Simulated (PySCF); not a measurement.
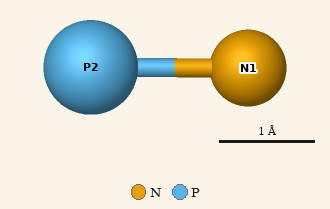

The input geometry (ball-and-stick view, seen on its broad side; atoms are numbered from 1 in the order of the input). Bond lengths as drawn: N–P 1.67 Å.

# Geometry relaxation of PN

System: PN (phosphorous nitride).
Method: HF/DZVP2, RHF (PySCF 2.14.0).

The atoms were displaced at random from an optimised geometry. Figures and captions count atoms from 1; the log counts them from 0 in places.

**Input (input.py)**
```python
from pyscf import gto, scf
from pyscf.geomopt.geometric_solver import kernel as optimise

system = gto.M(
    atom='''
N     -0.039868     0.041132    -0.266270
P     -0.007548    -0.117089     2.879888
''',
    max_memory=1860,
    verbose=3,
    basis='dzvp2',
    unit='bohr',
)

myscf = scf.RHF(system)
myscf = myscf.density_fit(auxbasis='def2-universal-jkfit')
converged, mol_eq = optimise(myscf, maxsteps=100)
print('converged:', converged)
print(mol_eq.tostring())

myscf.reset(mol_eq)
system = mol_eq
myscf.kernel()
e_tot = myscf.e_tot
print('E(%s) = %.9f' % ('HF', e_tot))
```

Command:
```bash
OMP_NUM_THREADS=1 python input.py
```

**Output**
```
#|     Arguments passed to driver run_optimizer():      |#
customengine              <pyscf.geomopt.geometric_solver.PySCFEngine object>
maxiter                   100
----------------------------------------------------------
Custom engine selected.
Bonds will be generated from interatomic distances less than 1.20 times sum of covalent radii
6 internal coordinates being used (instead of 6 Cartesians)
Internal coordinate system (atoms numbered from 1):
Distance 1-2
Translation-X 1-2
Translation-Y 1-2
Translation-Z 1-2
Rotation-A 1-2
Rotation-B 1-2
Rotation-C 1-2
<class 'geometric.internal.Distance'> : 1
<class 'geometric.internal.TranslationX'> : 1
<class 'geometric.internal.TranslationY'> : 1
<class 'geometric.internal.TranslationZ'> : 1
<class 'geometric.internal.RotationA'> : 1
<class 'geometric.internal.RotationB'> : 1
<class 'geometric.internal.RotationC'> : 1
> ===== Optimization Info: ====
> Job type: Energy minimization
> Maximum number of optimization cycles: 100
> Initial / maximum trust radius (Angstrom): 0.100 / 0.300
> Convergence Criteria:
> Will converge when all 5 criteria are reached:
>  |Delta-E| < 1.00e-06
>  RMS-Grad  < 3.00e-04
>  Max-Grad  < 4.50e-04
>  RMS-Disp  < 1.20e-03
>  Max-Disp  < 1.80e-03
> === End Optimization Info ===

Geometry optimization cycle 1
Cartesian coordinates (Angstrom)
 Atom        New coordinates             dX        dY        dZ
   N  -0.021097   0.021766  -0.140904    0.000000  0.000000  0.000000
   P  -0.003994  -0.061961   1.523971    0.000000  0.000000  0.000000
converged SCF energy = -395.071506211041
--------------- DFRHF_Scanner gradients ---------------
         x                y                z
0 N    -0.0021890847     0.0107165584    -0.2130942540
1 P     0.0021890847    -0.0107165584     0.2130942540
----------------------------------------------
cycle 1: E = -395.071506211  dE = -395.072  norm(grad) = 0.301758
Step    0 : Gradient = 2.134e-01/2.134e-01 (rms/max) Energy = -395.0715062110
Hessian Eigenvalues: 5.00000e-02 5.00000e-02 5.00000e-02 ... 5.00000e-02 5.00000e-02 4.01648e-01

Geometry optimization cycle 2
Cartesian coordinates (Angstrom)
 Atom        New coordinates             dX        dY        dZ
   N  -0.020071   0.016744  -0.041035    0.001026 -0.005022  0.099869
   P  -0.005020  -0.056938   1.424103   -0.001026  0.005022 -0.099869
converged SCF energy = -395.122663232418
--------------- DFRHF_Scanner gradients ---------------
         x                y                z
0 N    -0.0001969301     0.0009640620    -0.0191699679
1 P     0.0001969301    -0.0009640620     0.0191699679
----------------------------------------------
cycle 2: E = -395.122663232  dE = -0.051157  norm(grad) = 0.0271461
Step    1 : Displace = 1.000e-01/1.000e-01 (rms/max) Trust = 1.000e-01 (=) Grad = 1.920e-02/1.920e-02 (rms/max) E (change) = -395.1226632324 (-5.116e-02) Quality = 0.985
Hessian Eigenvalues: 5.00000e-02 5.00000e-02 5.00000e-02 ... 5.00000e-02 5.00000e-02 5.13777e-01

Geometry optimization cycle 3
Cartesian coordinates (Angstrom)
 Atom        New coordinates             dX        dY        dZ
   N  -0.019970   0.016247  -0.031163    0.000101 -0.000496  0.009872
   P  -0.005122  -0.056442   1.414230   -0.000101  0.000496 -0.009872
converged SCF energy = -395.122753081703
--------------- DFRHF_Scanner gradients ---------------
         x                y                z
0 N     0.0001537910    -0.0007528762     0.0149706265
1 P    -0.0001537910     0.0007528762    -0.0149706265
----------------------------------------------
cycle 3: E = -395.122753082  dE = -8.98493e-05  norm(grad) = 0.0211995
Step    2 : Displace = 9.885e-03/9.885e-03 (rms/max) Trust = 1.414e-01 (+) Grad = 1.499e-02/1.499e-02 (rms/max) E (change) = -395.1227530817 (-8.985e-05) Quality = 0.251
Hessian Eigenvalues: 5.00000e-02 5.00000e-02 5.00000e-02 ... 5.00000e-02 5.00000e-02 9.15007e-01

Geometry optimization cycle 4
Cartesian coordinates (Angstrom)
 Atom        New coordinates             dX        dY        dZ
   N  -0.020014   0.016465  -0.035492   -0.000044  0.000218 -0.004329
   P  -0.005077  -0.056660   1.418559    0.000044 -0.000218  0.004329
converged SCF energy = -395.122871227903
--------------- DFRHF_Scanner gradients ---------------
         x                y                z
0 N    -0.0000045933     0.0000224864    -0.0004471333
1 P     0.0000045933    -0.0000224864     0.0004471333
----------------------------------------------
cycle 4: E = -395.122871228  dE = -0.000118146  norm(grad) = 0.000633174
Step    3 : Displace = 4.335e-03/4.335e-03 (rms/max) Trust = 1.414e-01 (=) Grad = 4.477e-04/4.477e-04 (rms/max) E (change) = -395.1228712279 (-1.181e-04) Quality = 0.962
Hessian Eigenvalues: 5.00000e-02 5.00000e-02 5.00000e-02 ... 5.00000e-02 5.00000e-02 9.42336e-01

Geometry optimization cycle 5
Cartesian coordinates (Angstrom)
 Atom        New coordinates             dX        dY        dZ
   N  -0.020013   0.016459  -0.035367    0.000001 -0.000006  0.000126
   P  -0.005078  -0.056653   1.418434   -0.000001  0.000006 -0.000126
converged SCF energy = -395.122871336485
--------------- DFRHF_Scanner gradients ---------------
         x                y                z
0 N    -0.0000000888     0.0000004346    -0.0000086417
1 P     0.0000000888    -0.0000004346     0.0000086417
----------------------------------------------
cycle 5: E = -395.122871336  dE = -1.08582e-07  norm(grad) = 1.22372e-05
```

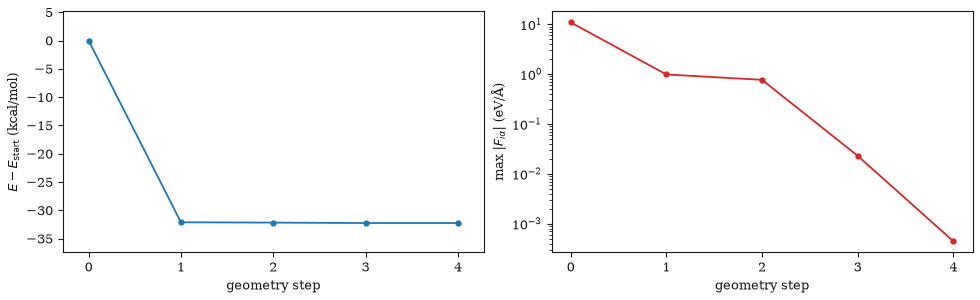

Progress of the relaxation, step by step (steps are counted from 0).

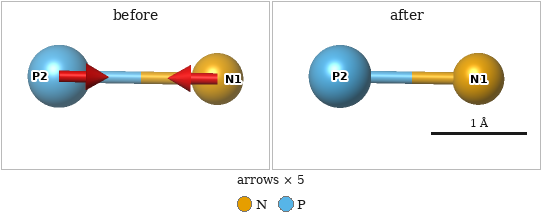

Before (left) and after (right) the relaxation, at one scale (ball-and-stick view, seen at a tilt). The red arrows give the displacements, magnified 5 times. After 4 geometry steps the energy has fallen by 32.2 kcal/mol. Largest force component: 11 eV/Å at the start, 0.00044 eV/Å at the end. The largest moves after the best rigid fit, 0.11 Å, are those of N1 and P2. By element the largest moves are P 0.11 Å, N 0.11 Å. Among the contacts that change: N1–P2 1.667 → 1.456 Å. (Atoms are counted from 1 in the order of the input.)

```
Step    4 : Displace = 1.257e-04/1.257e-04 (rms/max) Trust = 2.000e-01 (+) Grad = 8.653e-06/8.653e-06 (rms/max) E (change) = -395.1228713365 (-1.086e-07) Quality = 1.021
Hessian Eigenvalues: 5.00000e-02 5.00000e-02 5.00000e-02 ... 5.00000e-02 5.00000e-02 9.42336e-01
Converged! =D

converged: True
N          -0.02001307        0.01645862       -0.03536665
P          -0.00507840       -0.05665333        1.41843373
converged SCF energy = -395.122871336645
E(HF) = -395.122871337
```

**Trajectory as extended XYZ (Å, eV, eV/Å), 5 frames, from step=0 to step=4**
```
2
Properties=species:S:1:pos:R:3:forces:R:3 step=0 energy=-10750.44335
N    -0.0211    0.0218   -0.1409    0.1126  -0.5511  10.9577
P    -0.0040   -0.0620    1.5240   -0.1126   0.5511 -10.9577
2
Properties=species:S:1:pos:R:3:forces:R:3 step=1 energy=-10751.83540
N    -0.0201    0.0167   -0.0410    0.0101  -0.0496   0.9858
P    -0.0050   -0.0569    1.4241   -0.0101   0.0496  -0.9858
2
Properties=species:S:1:pos:R:3:forces:R:3 step=2 energy=-10751.83785
N    -0.0200    0.0162   -0.0312   -0.0079   0.0387  -0.7698
P    -0.0051   -0.0564    1.4142    0.0079  -0.0387   0.7698
2
Properties=species:S:1:pos:R:3:forces:R:3 step=3 energy=-10751.84106
N    -0.0200    0.0165   -0.0355    0.0002  -0.0012   0.0230
P    -0.0051   -0.0567    1.4186   -0.0002   0.0012  -0.0230
2
Properties=species:S:1:pos:R:3:forces:R:3 step=4 energy=-10751.84107
N    -0.0200    0.0165   -0.0354    0.0000   0.0000   0.0004
P    -0.0051   -0.0567    1.4184    0.0000   0.0000  -0.0004
```

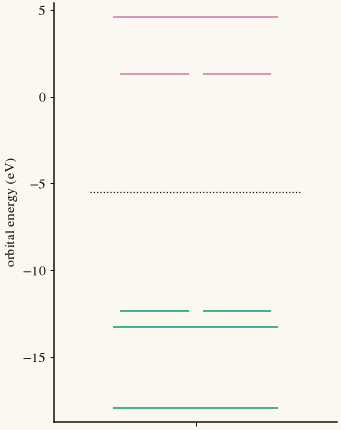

Orbital energies near the frontier; the dotted line parts filled from empty levels, and levels within 0.02 eV of each other stand side by side. Highest filled −12.33 eV, lowest empty 1.32 eV, 13.65 eV apart.

**Key numbers**

- outcome: converged
- total energy: −395.122871 hartree
- basis functions: 32
- HOMO: −12.33 eV
- LUMO: 1.32 eV
- dipole moment: 3.25 D
- hardware: 1 thread of Arm Neoverse V2, 24 GiB of memory available, shared host
- wall time: 1.4 s
- peak memory: 0.14 GiB
